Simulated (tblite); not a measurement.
**C₃H₂F₄: geometry relaxation**

System: C₃H₂F₄, SMILES C=C(F)C(F)(F)F.
Method: GFN2-xTB geometry optimisation, gas phase (tblite 0.8.0).

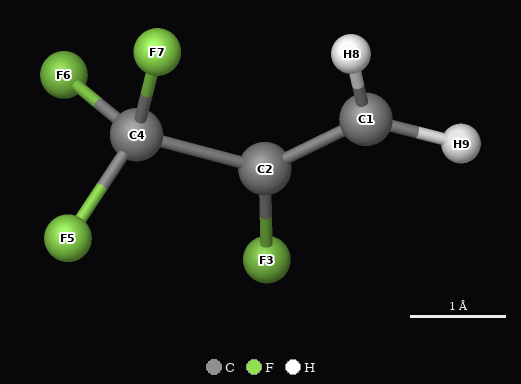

The input geometry (ball-and-stick view, seen at a tilt; atoms are numbered from 1 in the order of the input). Bond lengths as drawn: C–C 1.31 to 1.49 Å, C–F 1.34 to 1.43 Å and C–H 1.05 to 1.09 Å.

The input
```
{"job": {"xc": "GFN2-xTB", "basis": "xTB", "kind": "relax"}, "charge": 0, "multiplicity": 1}
C     -1.361800    -0.138200     0.019300
C     -0.241900     0.509100     0.230400
F     -0.140500     1.679000     0.916700
C      1.050900    -0.098300    -0.180700
F      1.929500    -0.399000     0.900700
F      1.703600     0.604100    -1.111900
F      0.726200    -1.356300    -0.721700
H     -1.291500    -1.066300    -0.473300
H     -2.320300     0.289800     0.319800
```

The first line tells a small driver script what to run in tblite; the rest is the geometry in Å.

Hardware: 1 CPU thread, shared host.

Launch command:
```bash
OMP_NUM_THREADS=1 python <driver script> task.json out
```

What the program printed
```
step      E/eV     max force
  0    -716.36281    2.486
  1    -716.56001    1.264
  2    -716.61235    0.938
  3    -716.63456    0.546
  4    -716.65213    0.397
  5    -716.66353    0.491
  6    -716.67613    0.393
  7    -716.68664    0.385
  8    -716.69528    0.352
  9    -716.70153    0.240
 10    -716.70646    0.244
 11    -716.71004    0.220
 12    -716.71264    0.157
 13    -716.71459    0.113
 14    -716.71579    0.088
 15    -716.71635    0.064
 16    -716.71663    0.054
 17    -716.71681    0.043
 18    -716.71694    0.025
 19    -716.71701    0.019
 20    -716.71705    0.016
 21    -716.71707    0.013
 22    -716.71708    0.010
 23    -716.71710    0.009
 24    -716.71710    0.005
 25    -716.71710    0.004
```

Trajectory as extended XYZ (Å, eV, eV/Å), 12 frames, from step=0 to step=25
```
9
Properties=species:S:1:pos:R:3:forces:R:3 step=0 energy=-716.36281
C    -1.3618   -0.1382    0.0193   -1.0700   0.9890   0.4870
C    -0.2419    0.5091    0.2304    0.2300   0.7950   1.0460
F    -0.1405    1.6790    0.9167   -0.0590  -0.6130  -0.5630
C     1.0509   -0.0983   -0.1807    1.1450  -1.8070   0.3630
F     1.9295   -0.3990    0.9007   -1.3580   0.7040  -1.9600
F     1.7036    0.6041   -1.1119   -0.0540  -0.6360   0.6990
F     0.7262   -1.3563   -0.7217    1.2100   1.5100   0.4400
H    -1.2915   -1.0663   -0.4733   -0.4810  -0.6260  -0.3480
H    -2.3203    0.2898    0.3198    0.4370  -0.3160  -0.1640
9
Properties=species:S:1:pos:R:3:forces:R:3 step=2 energy=-716.61235
C    -1.3690   -0.1170    0.0269   -0.5960  -0.4290  -0.2090
C    -0.2450    0.5118    0.2542    0.6540  -0.1080   0.2510
F    -0.1396    1.6708    0.9047    0.1050   0.1050  -0.0650
C     1.0710   -0.1422   -0.1655   -0.7050   0.6170  -0.0540
F     1.8933   -0.3786    0.8439    0.3330   0.0760   0.1640
F     1.7066    0.5854   -1.0931    0.2180  -0.1170   0.0980
F     0.7661   -1.3173   -0.7119    0.4960  -0.4520  -0.3260
H    -1.3102   -1.0741   -0.4781   -0.4160   0.3030   0.1420
H    -2.3188    0.2852    0.3182   -0.0890   0.0050  -0.0010
9
Properties=species:S:1:pos:R:3:forces:R:3 step=4 energy=-716.65213
C    -1.3778   -0.1192    0.0247   -0.0190   0.1070   0.0820
C    -0.2391    0.5009    0.2651   -0.3030  -0.0360   0.0900
F    -0.1348    1.6737    0.9003    0.0770  -0.0790  -0.0970
C     1.0540   -0.1307   -0.1661    0.3220  -0.2130  -0.0920
F     1.8992   -0.3714    0.8403    0.0520   0.1370   0.0640
F     1.7151    0.5786   -1.0861    0.0470   0.0780   0.0380
F     0.7921   -1.3261   -0.7220    0.2530  -0.0320  -0.0900
H    -1.3306   -1.0673   -0.4753   -0.3140  -0.0220  -0.0260
H    -2.3240    0.2855    0.3184   -0.1150   0.0590   0.0320
9
Properties=species:S:1:pos:R:3:forces:R:3 step=6 energy=-716.67613
C    -1.3908   -0.1150    0.0281   -0.1180  -0.0140   0.0730
C    -0.2473    0.4865    0.2796    0.0780  -0.0220  -0.2390
F    -0.1251    1.6714    0.8898    0.0330  -0.1510  -0.0440
C     1.0576   -0.1353   -0.1699    0.3170  -0.2280   0.0430
F     1.9068   -0.3547    0.8392    0.0100   0.0480   0.1560
F     1.7265    0.5779   -1.0771   -0.0650   0.2460  -0.0660
F     0.8355   -1.3344   -0.7368    0.0090   0.0540   0.0400
H    -1.3719   -1.0625   -0.4745   -0.1620  -0.0540  -0.0280
H    -2.3370    0.2900    0.3211   -0.1010   0.1220   0.0660
9
Properties=species:S:1:pos:R:3:forces:R:3 step=9 energy=-716.70153
C    -1.4150   -0.1137    0.0382    0.0420  -0.0780  -0.0610
C    -0.2483    0.4605    0.2649    0.0620  -0.0800  -0.1760
F    -0.1087    1.6482    0.8713    0.0170  -0.1570  -0.0340
C     1.0846   -0.1506   -0.1707   -0.1650   0.1720   0.0280
F     1.9204   -0.3317    0.8575   -0.0540  -0.0350  -0.0380
F     1.7316    0.6032   -1.0703   -0.0800   0.0410   0.0810
F     0.8910   -1.3436   -0.7500    0.0370   0.0230   0.1090
H    -1.4416   -1.0597   -0.4742   -0.0380   0.0070   0.0420
H    -2.3597    0.3115    0.3326    0.1800   0.1070   0.0500
9
Properties=species:S:1:pos:R:3:forces:R:3 step=11 energy=-716.71004
C    -1.4204   -0.1179    0.0384    0.0480  -0.0220  -0.0840
C    -0.2458    0.4475    0.2449   -0.1150  -0.0090   0.0840
F    -0.1021    1.6274    0.8626   -0.0010   0.0130   0.0090
C     1.0883   -0.1483   -0.1693   -0.0940   0.0310  -0.0620
F     1.9203   -0.3262    0.8631   -0.0670   0.0220  -0.0450
F     1.7262    0.6182   -1.0636    0.0050   0.0060   0.0510
F     0.9099   -1.3438   -0.7453    0.0510  -0.0420   0.0180
H    -1.4678   -1.0608   -0.4722   -0.0310  -0.0770  -0.0050
H    -2.3542    0.3279    0.3408    0.2030   0.0770   0.0360
9
Properties=species:S:1:pos:R:3:forces:R:3 step=13 energy=-716.71459
C    -1.4223   -0.1224    0.0329   -0.0070  -0.0060  -0.0400
C    -0.2485    0.4392    0.2390   -0.0130   0.0210   0.0890
F    -0.0987    1.6168    0.8582   -0.0500   0.0740   0.0350
C     1.0845   -0.1461   -0.1714    0.0620  -0.0880  -0.0340
F     1.9153   -0.3209    0.8629   -0.0430   0.0440   0.0320
F     1.7236    0.6271   -1.0567    0.0100   0.0190  -0.0290
F     0.9252   -1.3462   -0.7422   -0.0020  -0.0400  -0.0550
H    -1.4858   -1.0663   -0.4715   -0.0150  -0.0860  -0.0290
H    -2.3390    0.3426    0.3480    0.0580   0.0620   0.0320
9
Properties=species:S:1:pos:R:3:forces:R:3 step=15 energy=-716.71635
C    -1.4233   -0.1247    0.0285    0.0050   0.0010   0.0060
C    -0.2498    0.4354    0.2407    0.0480  -0.0120  -0.0060
F    -0.1000    1.6156    0.8577   -0.0630   0.0020   0.0090
C     1.0850   -0.1484   -0.1738    0.0320  -0.0170   0.0170
F     1.9114   -0.3160    0.8646   -0.0040   0.0110   0.0370
F     1.7233    0.6314   -1.0549   -0.0080  -0.0190  -0.0310
F     0.9332   -1.3496   -0.7443   -0.0090   0.0090  -0.0430
H    -1.4956   -1.0722   -0.4722    0.0020  -0.0010   0.0030
H    -2.3300    0.3525    0.3529   -0.0020   0.0270   0.0090
9
Properties=species:S:1:pos:R:3:forces:R:3 step=18 energy=-716.71694
C    -1.4219   -0.1252    0.0280    0.0030  -0.0030   0.0100
C    -0.2477    0.4341    0.2410   -0.0190  -0.0040  -0.0060
F    -0.1067    1.6155    0.8587   -0.0190  -0.0160  -0.0030
C     1.0871   -0.1496   -0.1734   -0.0120   0.0180  -0.0010
F     1.9102   -0.3148    0.8679    0.0110  -0.0100  -0.0110
F     1.7226    0.6297   -1.0574    0.0140  -0.0190   0.0020
F     0.9329   -1.3491   -0.7481    0.0120   0.0150   0.0060
H    -1.4959   -1.0734   -0.4719   -0.0050   0.0170   0.0100
H    -2.3264    0.3567    0.3544    0.0130   0.0010  -0.0070
9
Properties=species:S:1:pos:R:3:forces:R:3 step=20 energy=-716.71705
C    -1.4221   -0.1255    0.0285   -0.0050  -0.0050   0.0030
C    -0.2479    0.4330    0.2404   -0.0080   0.0070   0.0000
F    -0.1090    1.6142    0.8584   -0.0070   0.0050   0.0060
C     1.0874   -0.1492   -0.1732    0.0050   0.0010  -0.0060
F     1.9106   -0.3145    0.8681    0.0060  -0.0060  -0.0100
F     1.7234    0.6288   -1.0576    0.0160   0.0030   0.0010
F     0.9349   -1.3483   -0.7488    0.0000  -0.0020   0.0090
H    -1.4979   -1.0729   -0.4712   -0.0060  -0.0070  -0.0010
H    -2.3251    0.3584    0.3547   -0.0010   0.0040  -0.0010
9
Properties=species:S:1:pos:R:3:forces:R:3 step=22 energy=-716.71708
C    -1.4226   -0.1260    0.0289   -0.0010  -0.0010  -0.0020
C    -0.2484    0.4328    0.2401    0.0090   0.0030  -0.0030
F    -0.1102    1.6138    0.8586   -0.0040   0.0050   0.0040
C     1.0877   -0.1488   -0.1735    0.0060  -0.0010   0.0000
F     1.9112   -0.3147    0.8675    0.0020  -0.0010  -0.0010
F     1.7248    0.6288   -1.0575    0.0060   0.0060   0.0000
F     0.9361   -1.3482   -0.7486   -0.0080  -0.0040   0.0020
H    -1.4995   -1.0730   -0.4710   -0.0040  -0.0090  -0.0020
H    -2.3248    0.3593    0.3548   -0.0060   0.0020   0.0020
9
Properties=species:S:1:pos:R:3:forces:R:3 step=25 energy=-716.71710
C    -1.4224   -0.1262    0.0288    0.0020   0.0010  -0.0030
C    -0.2482    0.4334    0.2398    0.0000  -0.0010   0.0000
F    -0.1114    1.6143    0.8592    0.0000  -0.0010  -0.0020
C     1.0880   -0.1486   -0.1737   -0.0010   0.0010   0.0010
F     1.9116   -0.3153    0.8671    0.0010   0.0010   0.0000
F     1.7258    0.6287   -1.0576    0.0010  -0.0010   0.0020
F     0.9348   -1.3482   -0.7482   -0.0030   0.0020  -0.0010
H    -1.4993   -1.0735   -0.4710   -0.0030   0.0010   0.0020
H    -2.3248    0.3593    0.3548    0.0020  -0.0030   0.0000
```

Key numbers

```tsv
quantity	value
outcome	converged
total energy	−716.7171 eV
peak memory	0.18 GiB
```

Time and hardware: the GFN2-xTB geometry optimisation behind this (9 atoms in its input) took 0.32 s of wall time on one thread of AMD EPYC 7R43. The machine was shared, so the time is rough.
